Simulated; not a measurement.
## Redistribution: C5H12 + C3H8S2 → 2 C4H10S

Gas-phase species: C5H12 (pentane) `CCCCC`, singlet; C3H8S2 `SCCCS`, singlet; C4H10S (1-butanethiol) `CCCCS`, singlet. The partners trade CH3 for SH; both sit on C, so the bond types are kept.

Shapes, held fixed at every level: PBE0-D4/def2-TZVP. Flexible molecules stand in one conformer, not always the lowest. Programs: an electronic-structure code. Electronic energies: no zero-point or thermal term.

| level | kind | ΔE (kJ/mol) | less CCSD(T)/CBS estimate |
| --- | --- | --- | --- |
| HF/def2-TZVPP | Hartree–Fock | -9.5 | -4.8 |
| PBE-D4/def2-TZVPP | GGA | -3.4 | +1.3 |
| B3LYP-D4/def2-TZVPP | global hybrid | -3.5 | +1.2 |
| B2PLYP/def2-TZVPP | double hybrid | -6.0 | -1.3 |
| MP2/def2-SVP | perturbation theory | -2.7 | +2.0 |
| MP2/def2-TZVPP | perturbation theory | -4.1 | +0.6 |
| CCSD/def2-SVP | coupled cluster or CI | -3.5 | +1.2 |
| CCSD(T)/CBS estimate | coupled cluster or CI | -4.7 | 0.0 |

The highest level, CCSD(T)/CBS estimate, gives ΔE = -4.7 kJ/mol; the levels span -9.5 to -2.7. The column of differences is taken from that level and isn't an error. No measured value is set beside it here. The CBS estimate extrapolates MP2 from def2-TZVPP and def2-QZVPP and adds CCSD(T) − MP2 in the triple-zeta set, cores frozen.

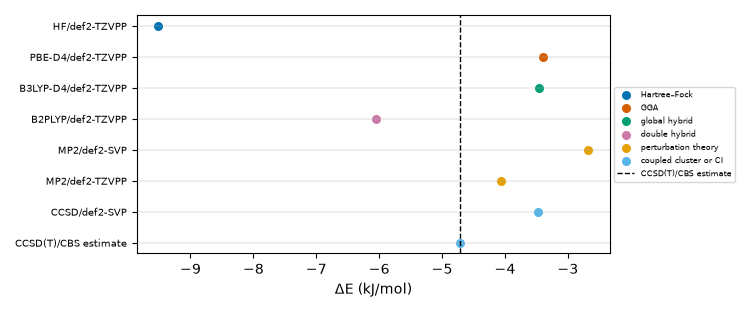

The values of the table, level by level.

Cost: 20 timed runs behind this (inputs of 13 to 17 atoms) took 1.9 s to 18 min of wall time each (median 8.3 s), on 2 to 4 threads of various AMD EPYC, Arm Neoverse and Intel Xeon processors, plus one NVIDIA H100 GPU for 6 of the runs. The hosts and some GPUs were shared with other jobs. The program was a development build.
